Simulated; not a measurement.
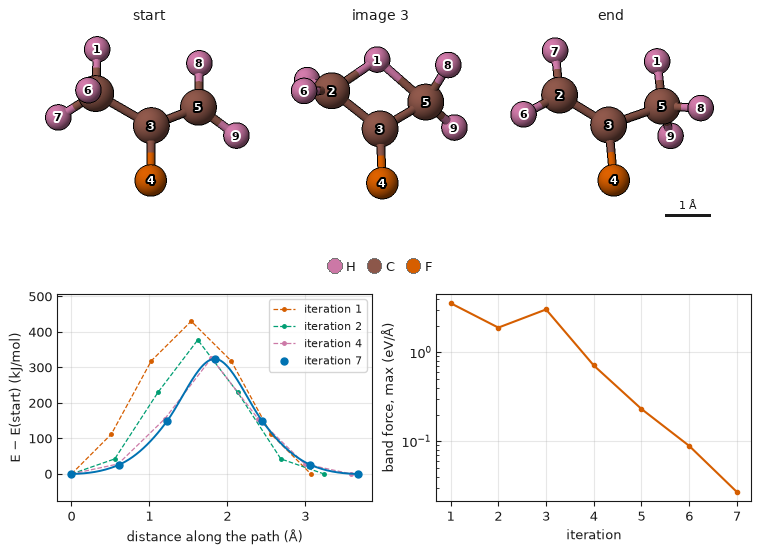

A search for the minimum-energy path of C₃H₅F by the nudged elastic band. Images are numbered from 0 (start) to 6 (end). The plot follows the band through its iterations. Style: ball-and-stick. Shown at a tilt.

Method: RKS PBE0-D4/def2-SVP. Set-up: 5 movable images; climbing image.

Did the band converge, and can the barrier be trusted?

Answer. The run is converged, with reservations. The band converged in 7 iterations. The largest component of the band force went from 3.6 to 0.027 eV/Å. The climbing image converged on the top of the path. Its curvatures weren't checked. The largest force component is 0.54 eV/Å at the start and 0.66 eV/Å at the end; unless such forces sit on atoms held in place, that end is no minimum, and the barrier measured from it can be far off. The first iteration put the highest image at 430.3 kJ/mol. The two ends have the same energy, and the highest point, image 3, lies 324.2 kJ/mol above the start.

Cost: 83 s on 2 threads of Intel Xeon Platinum 8488C, with other jobs on the host.
